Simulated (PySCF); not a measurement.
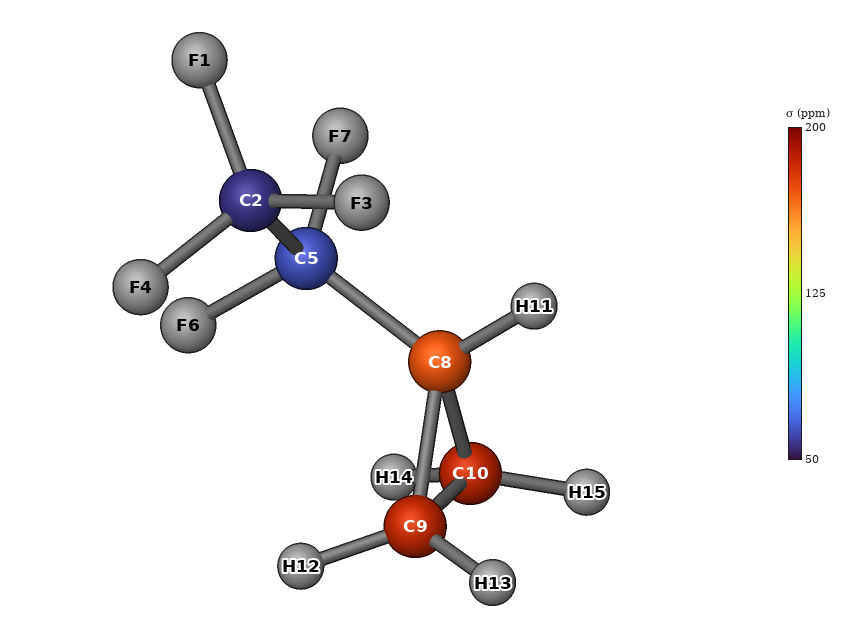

Atoms are coloured by their isotropic NMR shieldings (C only, the others grey). Geometry: an image of a reaction path computed with GFN2-xTB, not a minimum. Level of theory: GIAO PBE0/pcSseg-1 NMR shielding, non-relativistic, gas phase (PySCF 2.14.0).

Question: Which C atom is the most shielded (lowest chemical shift)?

Answer: C10 (184.1 ppm).

Question: Which C atom is the least shielded (highest chemical shift)?

Answer: C2 (57.3 ppm).

Question: How wide is the range of C shifts?

Answer: 126.8 ppm.

Give the isotropic NMR shieldings of the C atoms atom by atom.

| atom | σ (ppm) |
| --- | --- |
| C2 | 57.3 |
| C5 | 63.6 |
| C8 | 170.9 |
| C9 | 182.4 |
| C10 | 184.1 |

The PBE0/pcSseg-1 NMR shielding run behind this (15 atoms in its input) took 16 s (wall time) on one thread of AMD EPYC 9R45, with a peak memory of 0.93 GiB. The host was shared with other jobs, which can slow a run.
